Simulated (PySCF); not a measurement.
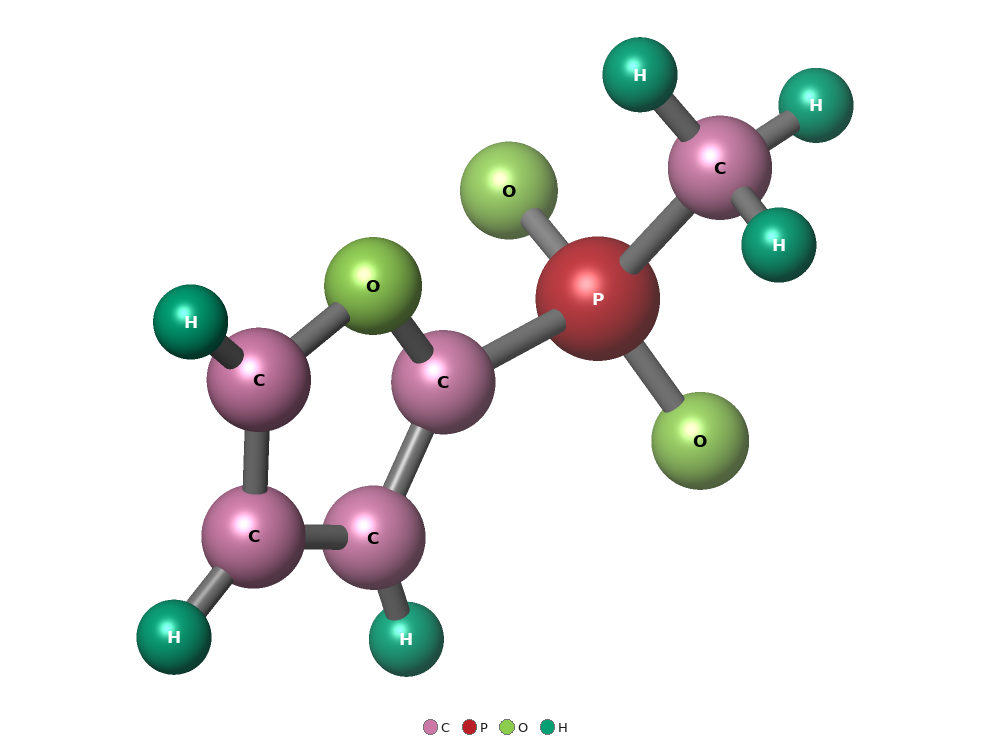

Charge −1, singlet. The geometry was computed by an optimisation with GFN2-xTB. No frequency run is at hand to confirm it as a minimum. Method: ωB97X-D/def2-SVPD, gas phase (PySCF 2.14.0).

What does the calculation give?

The species is C5H6O3P(-) (`C[P@](=O)([O-])c1ccco1`).
- HOMO energy (Kohn–Sham orbital): −4.24 eV
- mean static polarisability: 96.2 bohr³

The geometry is semi-empirical. Around P such bond lengths and angles can be off by a tenth of an ångström or more and by several degrees, and values that hang on the shape move with them.

The TDDFT wB97X-D/def2-SVPD run behind this (15 atoms in its input) took 2.3 min of wall time on one thread (processor not recorded).
